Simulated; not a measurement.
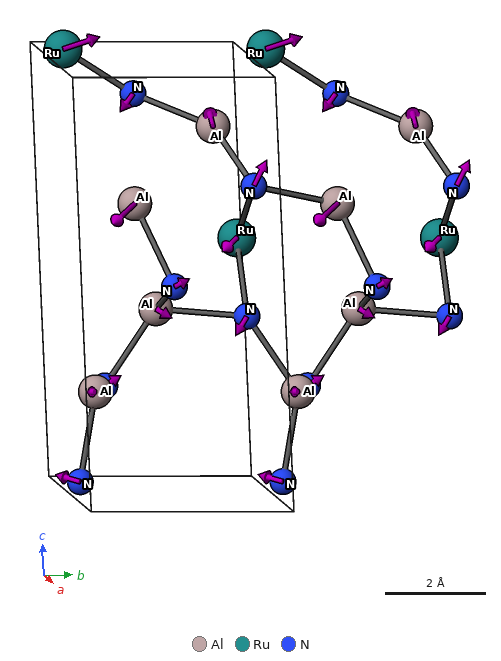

A relaxation of solid Al$_{2}$RuN$_{3}$ (a generated structure, set up in P1) (coarse preliminary run). The starting structure is drawn; purple arrows show the displacements (the part carried along by the change of the cell is left out), magnified 2 times.

A ball-and-stick model of the cell of the calculation, repeated 1 × 2 × 1 with one cell outlined, seen slightly off an axis.

All numbers below come from DFT PBE, scalar-relativistic, plane waves, PAW.

Input
```yaml
crystal:
  lattice:
    - [3.7067814361, 0.0, 0.0]
    - [-0.9667219092, 4.4496179926, 0.0]
    - [-1.6327805153, -0.7706089899, 8.5841304667]
  atoms:
    - { symbol: Al, position: [0.3375241373, 0.4952729458, 0.4127361106] }
    - { symbol: Al, position: [0.3446850501, 0.8151855005, 0.8334388348] }
    - { symbol: Al, position: [0.6280855916, 0.121069113, 0.2458908795] }
    - { symbol: Al, position: [0.7155746937, 0.3376107608, 0.6859671478] }
    - { symbol: Ru, position: [0.0759187434, 0.9627031495, 0.5543963016] }
    - { symbol: Ru, position: [0.0138558273, 0.1585968948, 0.9842611996] }
    - { symbol: "N", position: [0.0121614175, 0.4947949947, 0.8812181241] }
    - { symbol: "N", position: [0.9169920399, 0.4748547343, 0.5113152537] }
    - { symbol: "N", position: [0.1545174868, 0.2646062626, 0.2203595217] }
    - { symbol: "N", position: [0.7356786361, 0.9244219276, 0.7277786564] }
    - { symbol: "N", position: [0.5160897598, 0.0499366384, 0.0296053598] }
    - { symbol: "N", position: [0.5489166165, 0.9009470781, 0.4130326106] }
basis:
  ecutwfc: 420
kpoints:
  mp_grid: { grid: [6, 4, 2] }
hamiltonian:
  xc: pbe
scf:
  occupations: { method: gaussian, width: 0.1 }
  lower_state_search: "off"
output:
  forces: true
  stress: true
  eigenvalues: true
relax:
  adjacent_minimum: "off"
  f_tol: 0.04
  max_steps: 70
  cell: { stress_tol: 0.4 }
```

Launched with:
```bash
dft run input.yaml --threads 1 --pin off --max-ram 2560MiB --backend cpu --events-out ev --progress --plain --runs-dir out
```

**Atoms of which element are displaced furthest, and by how much?**

Aluminium: up to 0.65 Å, against 0.43 Å for ruthenium.

**What did the optimiser do to the structure, and how much energy did it gain?**

The energy falls by 229 meV per atom in 14 accepted moves (18 points after the start). Largest force component: 0.95 eV/Å at the start, 0.026 eV/Å at the end. The pressure goes from 1.56 to 0.14 GPa. The line search rejected the trial steps at points 7, 10 of the run, counted from 0. At 2 points the geometry stayed and the basis and grid were re-selected for the new cell (energy shift of 21.0 meV per atom at most each time). Al4 moves most relative to the cell: 0.65 Å roughly along [3 −1 0]. By element the largest moves are Al 0.65 Å, Ru 0.43 Å, N 0.31 Å. Cell: a 3.707 → 3.144 Å (−15.2 %), b 4.553 → 5.524 Å (+21.3 %), c 8.772 → 8.982 Å (+2.4 %), α 92.7° → 90.7°, β 100.7° → 99.9°, γ 102.3° → 106.8°. Volume +3.7 %. Near-neighbour distances that change, for instance: Ru5–N8 2.552 → 3.458 Å, Al2–N10 2.438 → 1.902 Å, Ru5–N10 2.140 → 2.472 Å, Al2–Ru6 2.632 → 2.943 Å. Near contacts open, among them: Ru5–N8 (2.55 → 3.46 Å). Among the angles between lasting bonds that change: N8–Al4–N10 115.1° → 156.3°, Ru6–N11–Ru6 141.4° → 102.3°, N11–Ru6–N11 141.4° → 102.3°. The space group stays P1 (No. 1).

Cost: the PBE cell relaxation behind this (12 atoms in its input) needed 3.3 min of wall time on one thread of Intel Xeon Gold 6455B (Sapphire Rapids), with a peak memory of 0.49 GiB. The host was shared, so the time is rough. The program was a development build.
